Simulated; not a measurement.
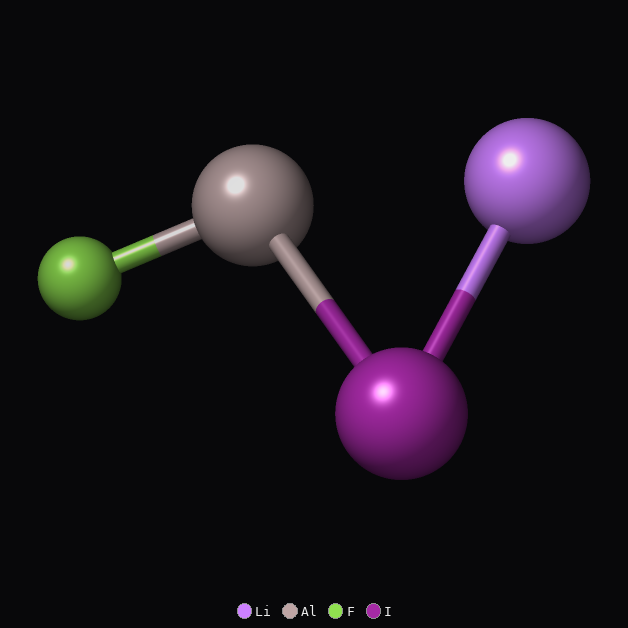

Simulated data, not a measurement (program: the program).

A ball-and-stick model of a molecule. Every bond is drawn as one stick, whatever its order.

What does the picture show?

Formula AlLiIF. The point group is Cs. All atoms lie on one plane. Coordination: 1 Al bent; 1 I bent.

The PBE0-D4/def2-TZVP run behind this (4 atoms in its input) took 18 s of wall time on 2 threads of Arm Neoverse V1. The host was shared, and the program was a development build.
